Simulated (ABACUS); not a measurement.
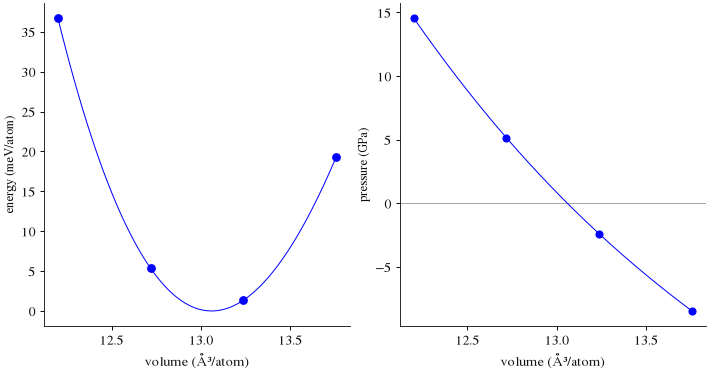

The figure shows the energy and pressure against volume for Ta₃AsAu₂O₁₃, space group P-6 (No. 174) (cell built by us, not taken from a database).

Cell as given: a = 5.452 Å, b = 5.452 Å, c = 9.579 Å, α = 90.00°, β = 90.00°, γ = 120.00°; 19 atoms.

Method: DFT in plane waves or numerical atomic orbitals with pseudopotentials, spinors without magnetism; energies at scaled volumes of the given cell, shape and fractions fixed, counted from the fit's minimum, third-order Birch-Murnaghan fit (ABACUS 3.10.1). Level: PBE, spin-orbit coupling, no spin polarisation.

k mesh 4×4×2; occupations Fermi–Dirac; smearing width 0.05 eV; potentials PseudoDojo NC FR 0.4 PBE standard; wave cutoff 1361 eV; density cutoff 5442 eV; program settings basis DZP.

What equilibrium volume and bulk modulus follow from the curve?

A third-order Birch–Murnaghan fit gives V0 = 13.06 Å³/atom, B0 = 183 GPa and B′ = 4.5.

Read off the course of the pressure.

It falls from 14.56 GPa at volume 12.20 Å³/atom to −8.46 GPa at 13.76 Å³/atom, and changes sign near 13.07 Å³/atom.

Limits of the calculation: home made orbitals; shape and atomic fractions are frozen while scaling, which makes layered, chain and framework solids too stiff.

Cost: 4 of the runs behind this (PBE equation of state with spin-orbit coupling; inputs of 19 atoms) took 2 to 2.2 min of wall time each, on 8 MPI ranks of Intel Xeon Platinum 8488C (Sapphire Rapids). The hosts were shared with other jobs, which can slow a run.
